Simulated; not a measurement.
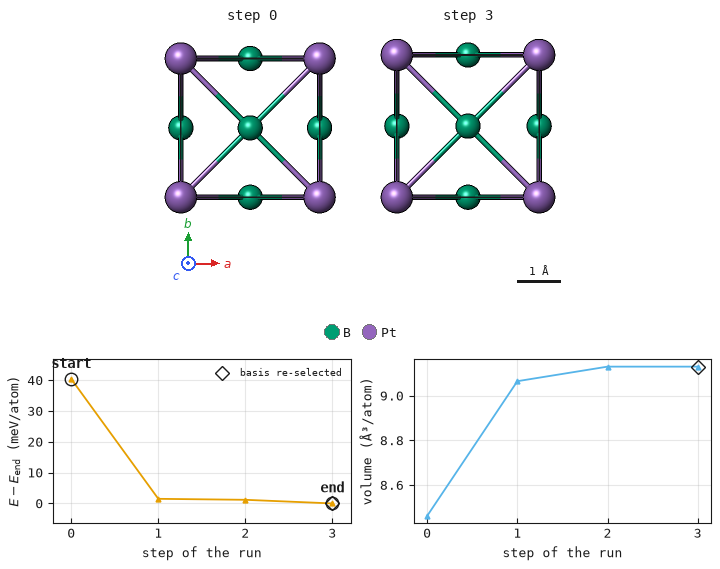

First and last geometry of a relaxation of solid B3Pt (built on the Cu3Au (L1_2)_221 type) (coarse preliminary run), with the history of the run. The picture is a ball-and-stick view of the cell of the calculation, seen along the c axis.

Case: Cu3Au (L1_2) type (Pm-3m, No. 221).

Theory: DFT PBE, scalar-relativistic, plane waves, PAW. Settings: plane-wave cutoff 420 eV; k-point mesh 6 × 6 × 6; occupations gaussian; smearing width 0.1 eV; no spin polarisation; cell and atoms relaxed; force threshold 0.04 eV/Å; at most 70 steps.

Q: Read the history and describe the run.

A: It converged. No atom moves by more than 0.005 Å relative to the cell. The volume changes by +7.9 %, with a = b = c 3.235 → 3.318 Å (+2.6 %). Among the contacts that change: B–Pt 2.287 → 2.346 Å. The space group stays Pm-3m (No. 221). Over 2 accepted moves (3 points after the start) the energy falls by 40.4 meV per atom. All forces vanish by symmetry, so only the cell relaxes. The pressure goes from 20.29 to 0.26 GPa. The SCF was repeated once at an unchanged geometry on a basis and grid sized afresh for the cell, which shifted the energy by 1.2 meV per atom at most.

Time and hardware: the PBE cell relaxation behind this (4 atoms in its input) needed 4.1 s of wall time on one thread of Arm Neoverse V1, with a peak memory of 0.29 GiB. The command was `dft run input.yaml --threads 1 --pin off --max-ram 2560MiB --backend cpu --events-out ev --progress --plain --runs-dir out`. The host was shared, so the time is rough. The program was a development build.
